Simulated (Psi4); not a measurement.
# Si2H3OF: single-point calculation

The run: single-point calculation of Si2H3OF, SMILES F[Si]O[SiH3]. Method and program: MP2/def2-TZVP, RHF (Psi4 1.11).

The geometry comes from this level: PBE0-D4/def2-TZVP.

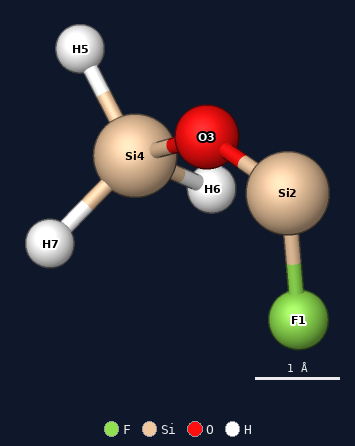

Fig. 1: The input geometry (ball-and-stick view, seen at a tilt; atoms are numbered from 1 in the order of the input).

### Summary

| quantity | value |
| --- | --- |
| outcome | converged |
| total energy | −754.840563 hartree |
| SCF energy | −754.146946 hartree |
| MP2 energy | −754.840563 hartree |
| correlation energy | −0.693617 hartree |
| basis functions | 154 |
| HOMO of the SCF reference | −10.32 eV |
| LUMO of the SCF reference | 1.39 eV |
| hardware | 1 thread of Intel Xeon @ 2.50GHz (Skylake/Cascade Lake), 96 GiB of memory available, shared host |
| wall time | 4.2 s |
| peak memory | 0.29 GiB |

### The input (job.inp)
```
memory 1.6 GB

molecule {
  F      1.20810191    -3.45725395     3.04000242
  Si    -0.81012559    -4.09220192     0.83431408
  O     -1.01723957    -1.39178329    -0.63230236
  Si    -0.04837699     1.58188974    -0.76855161
  H     -1.33244589     2.79811747    -2.93946899
  H     -0.72886737     2.90602083     1.60626721
  H      2.72876452     1.65502214    -1.14007177
  units bohr
  symmetry c1
}

set basis def2-TZVP
set num_frozen_docc 12

e_tot, wfn = energy('mp2', return_wfn=True)
```

Launch command:
```bash
psi4 job.inp job.out -n 1
```

### What the program printed
```
Psi4 1.11 release

    SCF Algorithm Type (re)set to DF.

   => Loading Basis Set <=

    Name: DEF2-TZVP
    Role: ORBITAL
    Keyword: BASIS

         ---------------------------------------------------------
                                   SCF
                              RHF Reference
                        1 Threads,   1525 MiB Core
         ---------------------------------------------------------

  ==> Geometry <==

    Molecular point group: c1
    Full point group: C1

    Geometry (in Bohr), charge = 0, multiplicity = 1:

       Center              X                  Y                   Z               Mass
    ------------   -----------------  -----------------  -----------------  -----------------
         F            1.385436462473    -1.852946231558     2.539965694155    18.998403162730
         SI          -0.632791037527    -2.487894201558     0.334277354155    27.976926534650
         O           -0.839905017527     0.212524428442    -1.132339085845    15.994914619570
         SI           0.128957562473     3.186197458442    -1.268588335845    27.976926534650
         H           -1.155111337527     4.402425188442    -3.439505715845     1.007825032230
         H           -0.551532817527     4.510328548442     1.106230484155     1.007825032230
         H            2.906099072473     3.259329858442    -1.640108495845     1.007825032230

  Running in c1 symmetry.

  Rotational constants: A =      0.39414  B =      0.08498  C =      0.07167 [cm^-1]
  Rotational constants: A =  11815.92459  B =   2547.53717  C =   2148.66394 [MHz]
  Nuclear repulsion =  211.023635819217191

  Charge       = 0
  Multiplicity = 1
  Electrons    = 48
  Nalpha       = 24
  Nbeta        = 24

  ==> Algorithm <==

  SCF Algorithm Type is DF.
  DIIS enabled.
  MOM disabled.
  Fractional occupation disabled.
  Guess Type is SAD.
  Energy threshold   = 1.00e-08
  Density threshold  = 1.00e-08
  Integral threshold = 1.00e-12

  ==> Primary Basis <==

  Basis Set: DEF2-TZVP
    Blend: DEF2-TZVP
    Number of shells: 60
    Number of basis functions: 154
    Number of Cartesian functions: 174
    Spherical Harmonics?: true
    Max angular momentum: 3

   => Loading Basis Set <=

    Name: (DEF2-TZVP AUX)
    Role: JKFIT
    Keyword: DF_BASIS_SCF

  ==> Integral Setup <==

  DFHelper Memory: AOs need 0.085 GiB; user supplied 1.118 GiB.
  SCF_SUBTYPE=INCORE selected. In-core MEM_DF algorithm will be used.
  Using in-core AOs.

  ==> MemDFJK: Density-Fitted J/K Matrices <==

    J tasked:                   Yes
    K tasked:                   Yes
    wK tasked:                   No
    Memory [MiB]:              1144
    Algorithm:                 Core
    Schwarz Cutoff:           1E-12
    Mask sparsity (%):       4.3093
    Fitting Condition:        1E-10

   => Auxiliary Basis Set <=

  Basis Set: (DEF2-TZVP AUX)
    Blend: DEF2-UNIVERSAL-JKFIT
    Number of shells: 144
    Number of basis functions: 464
    Number of Cartesian functions: 556
    Spherical Harmonics?: true
    Max angular momentum: 4

  Minimum eigenvalue in the overlap matrix is 2.0227885941E-03.
  Reciprocal condition number of the overlap matrix is 3.6042322508E-04.
    Using symmetric orthogonalization.

  ==> Pre-Iterations <==

  SCF Guess: Superposition of Atomic Densities via on-the-fly atomic UHF (no occupation information).

   -------------------------
    Irrep   Nso     Nmo
   -------------------------
     A        154     154
   -------------------------
    Total     154     154
   -------------------------

  ==> Iterations <==

                           Total Energy        Delta E     RMS |[F,P]|

   @DF-RHF iter SAD:  -752.97362289024466   -7.52974e+02   0.00000e+00
   @DF-RHF iter   1:  -754.02908980380130   -1.05547e+00   3.60218e-03 DIIS/ADIIS
   @DF-RHF iter   2:  -754.10097965397824   -7.18899e-02   2.43733e-03 DIIS/ADIIS
   @DF-RHF iter   3:  -754.14562682717929   -4.46472e-02   2.64473e-04 DIIS/ADIIS
   @DF-RHF iter   4:  -754.14683336313237   -1.20654e-03   7.97520e-05 DIIS
   @DF-RHF iter   5:  -754.14693431119315   -1.00948e-04   2.84785e-05 DIIS
   @DF-RHF iter   6:  -754.14694497753885   -1.06663e-05   6.86967e-06 DIIS
   @DF-RHF iter   7:  -754.14694610530523   -1.12777e-06   1.07715e-06 DIIS
   @DF-RHF iter   8:  -754.14694613794359   -3.26384e-08   2.41358e-07 DIIS
   @DF-RHF iter   9:  -754.14694613968106   -1.73748e-09   5.93958e-08 DIIS
   @DF-RHF iter  10:  -754.14694613979373   -1.12664e-10   1.28820e-08 DIIS
   @DF-RHF iter  11:  -754.14694613979816   -4.43379e-12   3.62699e-09 DIIS
  Energy and wave function converged.

  ==> Post-Iterations <==

    Orbital Energies [Eh]
    ---------------------

    Doubly Occupied:

       1A    -68.836860     2A    -68.805334     3A    -26.285943
       4A    -20.574432     5A     -6.177685     6A     -6.151059
       7A     -4.280745     8A     -4.280016     9A     -4.279225
      10A     -4.258252    11A     -4.257514    12A     -4.257497
      13A     -1.585672    14A     -1.352556    15A     -0.800000
      16A     -0.732998    17A     -0.674089    18A     -0.659562
      19A     -0.634093    20A     -0.579882    21A     -0.574919
      22A     -0.476095    23A     -0.475230    24A     -0.379271

    Virtual:

      25A      0.051178    26A      0.111184    27A      0.134272
      28A      0.162407    29A      0.163869    30A      0.178872
      31A      0.192437    32A      0.270786    33A      0.277527
      34A      0.280548    35A      0.303564    36A      0.345789
      37A      0.361405    38A      0.378234    39A      0.386201
      40A      0.397314    41A      0.415066    42A      0.446495
      43A      0.456094    44A      0.477799    45A      0.499259
      46A      0.526631    47A      0.558842    48A      0.582393
      49A      0.647009    50A      0.697162    51A      0.724504
      52A      0.753400    53A      0.814217    54A      0.815884
      55A      0.825529    56A      0.833349    57A      0.887555
      58A      0.938621    59A      1.011581    60A      1.100608
      61A      1.116070    62A      1.128052    63A      1.147355
      64A      1.157907    65A      1.166517    66A      1.183949
      67A      1.195276    68A      1.198831    69A      1.210501
      70A      1.220864    71A      1.250337    72A      1.260143
      73A      1.283728    74A      1.305273    75A      1.348763
      76A      1.354033    77A      1.370735    78A      1.403784
      79A      1.422023    80A      1.469462    81A      1.504246
      82A      1.532023    83A      1.555137    84A      1.592200
      85A      1.615273    86A      1.616946    87A      1.667477
      88A      1.776634    89A      1.875907    90A      1.969057
      91A      2.030382    92A      2.031110    93A      2.127392
      94A      2.128303    95A      2.241516    96A      2.253935
      97A      2.315172    98A      2.322120    99A      2.346445
     100A      2.391258   101A      2.489199   102A      2.493159
     103A      2.590749   104A      2.679737   105A      2.701570
     106A      2.741365   107A      2.762141   108A      2.831225
     109A      2.939929   110A      2.984443   111A      3.140756
     112A      3.151769   113A      3.192714   114A      3.278419
     115A      3.718699   116A      3.773464   117A      3.804968
     118A      3.934906   119A      4.126181   120A      4.438683
     121A      5.558287   122A      5.565982   123A      5.617412
     124A      5.637335   125A      5.740155   126A      5.774267
     127A      5.836100   128A      6.578356   129A      6.742182
     130A      6.756745   131A      6.781847   132A      6.901869
     133A      6.923322   134A      7.012312   135A      7.145086
     136A      7.183963   137A      7.282572   138A      7.399311
     139A      7.399674   140A      7.405304   141A      7.428579
     142A      7.439337   143A      7.486602   144A      7.577456
     145A      7.724600   146A      8.923962   147A      8.947115
     148A      9.163278   149A      9.207444   150A      9.352043
     151A     11.486184   152A     11.685508   153A     45.195403
     154A     58.694080

    Final Occupation by Irrep:
              A
    DOCC [    24 ]
    NA   [    24 ]
    NB   [    24 ]

  @DF-RHF Final Energy:  -754.14694613979816

   => Energetics <=

    Nuclear Repulsion Energy =            211.0236358192171906
    One-Electron Energy =               -1467.6033035655168533
    Two-Electron Energy =                 502.4327216065015591
    Total Energy =                       -754.1469461397981604

Computation Completed

Properties will be evaluated at   0.000000,   0.000000,   0.000000 [a0]

Properties computed using the SCF density matrix

 Multipole Moments:

 ------------------------------------------------------------------------------------
     Multipole            Electronic (a.u.)      Nuclear  (a.u.)        Total (a.u.)
 ------------------------------------------------------------------------------------

 L = 1.  Multiply by 2.5417464519 to convert [e a0] to [Debye]
 Dipole X            :         -0.0192249           -0.1045257           -0.1237506
 Dipole Y            :         -6.6883003            6.9720085            0.2837082
 Dipole Z            :          2.9728970           -3.2527589           -0.2798619
 Magnitude           :                                                    0.4172856

 ------------------------------------------------------------------------------------

	total time  =          3 seconds =       0.05 minutes

  //>>>>>>>>>>>>>>>>>>>>>>>>>>>>>>>>>>>//
  //               DFMP2               //
  //<<<<<<<<<<<<<<<<<<<<<<<<<<<<<<<<<<<//

   => Loading Basis Set <=

    Name: (DEF2-TZVP AUX)
    Role: RIFIT
    Keyword: DF_BASIS_MP2

	 --------------------------------------------------------
	                          DF-MP2
	      2nd-Order Density-Fitted Moller-Plesset Theory
	              RMP2 Wavefunction,   1 Threads

	 --------------------------------------------------------

   => Auxiliary Basis Set <=

  Basis Set: (DEF2-TZVP AUX)
    Blend: DEF2-TZVP-RI
    Number of shells: 123
    Number of basis functions: 423
    Number of Cartesian functions: 530
    Spherical Harmonics?: true
    Max angular momentum: 4

	 --------------------------------------------------------
	                 NBF =   154, NAUX =   423
	 --------------------------------------------------------
	   CLASS    FOCC     OCC    AOCC    AVIR     VIR    FVIR
	   PAIRS      12      24      12     130     130       0
	 --------------------------------------------------------

	-----------------------------------------------------------
	 ==================> DF-MP2 Energies <====================
	-----------------------------------------------------------
	 Reference Energy          =    -754.1469461397981604 [Eh]
	 Singles Energy            =      -0.0000000000000000 [Eh]
	 Same-Spin Energy          =      -0.1646476060518794 [Eh]
	 Opposite-Spin Energy      =      -0.5289696686402919 [Eh]
	 Correlation Energy        =      -0.6936172746921714 [Eh]
	 Total Energy              =    -754.8405634144903615 [Eh]
	-----------------------------------------------------------
	 ================> DF-SCS-MP2 Energies <==================
	-----------------------------------------------------------
	 SCS Same-Spin Scale       =       0.3333333333333333 [-]
	 SCS Opposite-Spin Scale   =       1.2000000000000000 [-]
	 SCS Same-Spin Energy      =      -0.0548825353506265 [Eh]
	 SCS Opposite-Spin Energy  =      -0.6347636023683503 [Eh]
	 SCS Correlation Energy    =      -0.6896461377189768 [Eh]
	 SCS Total Energy          =    -754.8365922775171839 [Eh]
	-----------------------------------------------------------

	total time  =          0 seconds =       0.00 minutes

    Psi4 run time: 0:00:02.78
```

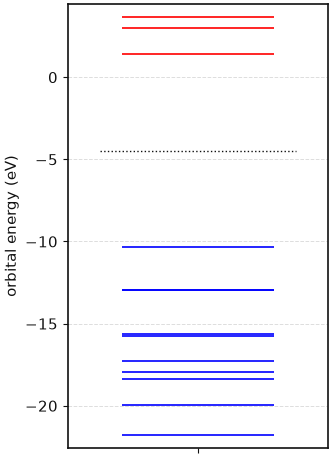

Fig. 2: Orbital energies near the frontier (SCF reference); the dotted line parts filled from empty levels, and levels within 0.02 eV of each other stand side by side. Highest filled −10.32 eV, lowest empty 1.39 eV, 11.71 eV apart.
